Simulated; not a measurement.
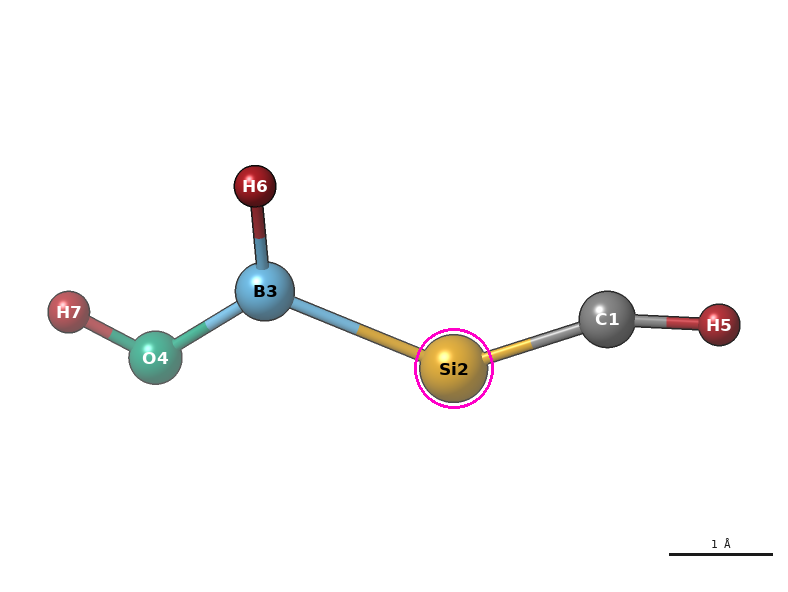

Orthographic view. Atoms fade into the background with distance from the viewer. The geometry was computed by an optimisation with PBE-D4/def2-SVP. No frequency run is at hand to confirm it as a minimum.

Which atoms are bonded to the circled atom?

The circled atom is Si2; it is bonded to C1, B3.

What is the shortest path along bonds from the circled atom to H7?

Si2–B3–O4–H7, 3 bonds; through space the two are 3.79 Å apart.

Which two atoms are farthest apart in space?

H5 and H7, 6.37 Å.

Run time: the calculation behind this (7 atoms in its input) took 7.5 s of wall time on 2 threads of AMD EPYC 9R45. The host was shared, and the program was a development build.
